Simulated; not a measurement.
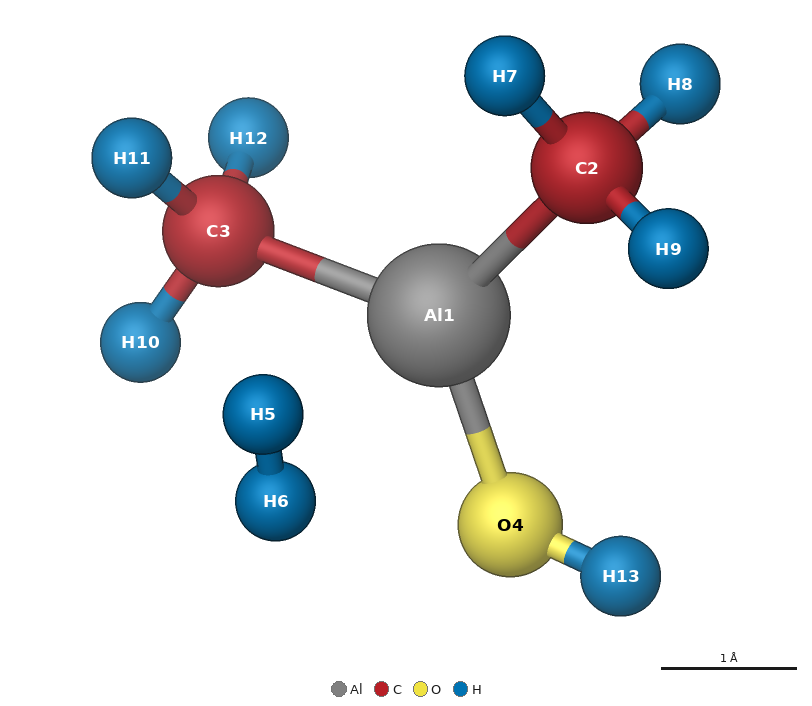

The geometry was computed by an optimisation with PBE0-D4/def2-TZVP.

Q: How are the neighbours of atom 3 arranged?

A: C3 has 4 neighbours (Al1 at 1.95, H10 at 1.09, H11 at 1.09, H12 at 1.10 Å); the arrangement is tetrahedral.

Q: What is the geometry at O4?

A: O4 has 2 neighbours (Al1 at 1.71, H13 at 0.96 Å); the arrangement is bent.

Q: Describe the coordination of atom 2.

A: C2 has 4 neighbours (Al1 at 1.95, H7 at 1.09, H8 at 1.10, H9 at 1.09 Å); the arrangement is tetrahedral.

Q: How are the neighbours of atom 1 arranged?

A: Al1 has 3 neighbours (C2 at 1.95, C3 at 1.95, O4 at 1.71 Å); the arrangement is trigonal planar.

Time and hardware: the PBE0-D4/def2-TZVP run behind this (13 atoms in its input) took 90 s of wall time on 3 threads of Intel Xeon at 2.3 GHz. The host was shared, so the time is rough. The program was a development build.
